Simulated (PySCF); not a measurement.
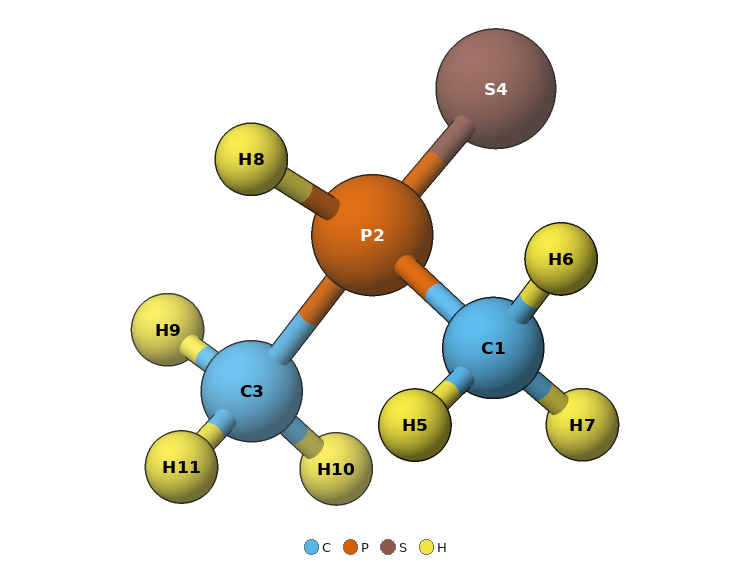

The geometry was computed by an optimisation with PBE0-D3(BJ)/def2-SVP. No frequency run is at hand to confirm it as a minimum. Electric field gradients from the ground-state density, B3LYP/pcJ-1 (PySCF 2.14.0), non-relativistic apart from any core potentials.

Give the largest field-gradient component, the quadrupole coupling constant and the asymmetry for 33S at S4 (Q = −67.81 mb), 2H at H5 (Q = 2.86 mb), 2H at H6 (Q = 2.86 mb).

```
atom  V_zz (a.u.)  e²qQ/h (MHz)     η
  S4        2.405         −38.3  0.04
  H5        0.282         0.189  0.03
  H6        0.282         0.190  0.03
```

Run time: the B3LYP/pcJ-1 indirect spin-spin coupling run behind this (11 atoms in its input) needed 17 s of wall time on one thread of Arm Neoverse V1, with a peak memory of 0.84 GiB. The host was shared with other jobs.
